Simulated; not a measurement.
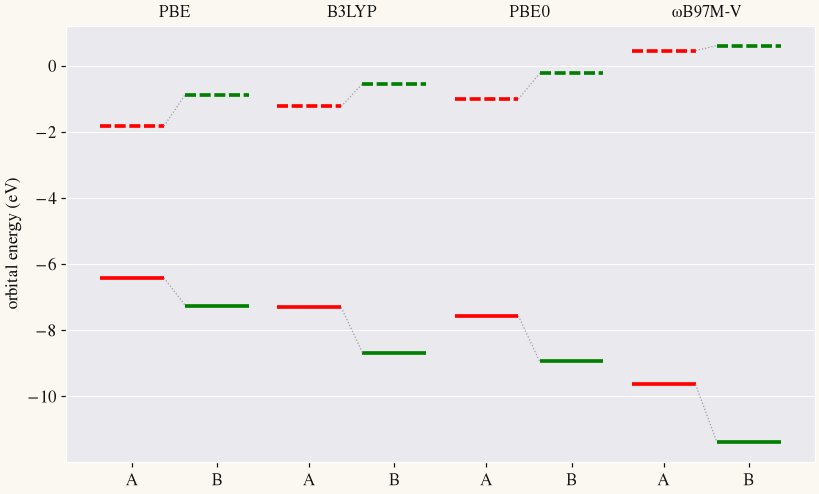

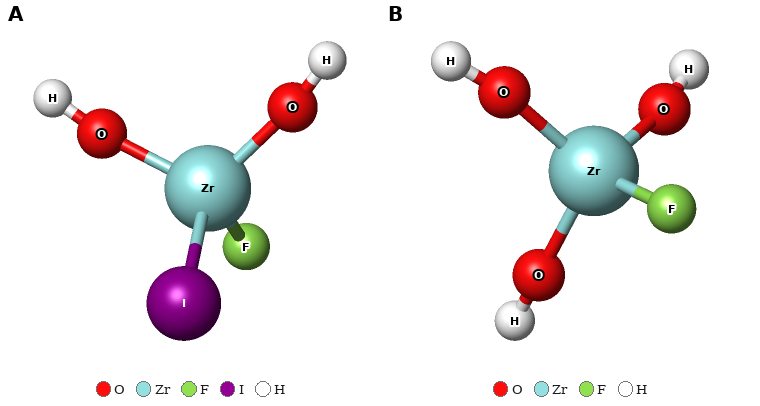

One change: A, ZrH₂O₂IF (SMILES [OH][Zr]([OH])([F])[I]), becomes B, ZrH₃O₃F (SMILES [OH][Zr]([OH])([OH])[F]). I on Zr is replaced by OH. HOMO (solid) and LUMO (dashed) computed in def2-TZVPP at PBE0-D4/def2-TZVP geometries, both minima by their frequencies, gas phase. Empty levels above zero depend strongly on the basis.

Question: What does the change do to HOMO and LUMO?

Answer: PBE: the HOMO falls by 0.83 eV, the LUMO rises by 0.95 eV, and the separation goes from 4.59 to 6.38 eV. B3LYP: the HOMO falls by 1.37 eV, the LUMO rises by 0.69 eV, and the separation goes from 6.08 to 8.13 eV. PBE0: the HOMO falls by 1.38 eV, the LUMO rises by 0.78 eV, and the separation goes from 6.56 to 8.72 eV. ωB97M-V: the HOMO falls by 1.74 eV, the LUMO rises by 0.15 eV, and the separation goes from 10.10 to 11.99 eV.

Question: Do the functionals agree on the effect?

Answer: They agree on the direction for both levels; the HOMO shift lies between −1.74 and −0.83 eV and the LUMO shift between 0.15 and 0.95 eV, while the separations themselves differ by up to 5.6 eV between functionals.

Caveats: core potentials past krypton; spin-orbit coupling is left out, and with I it can shift these values.
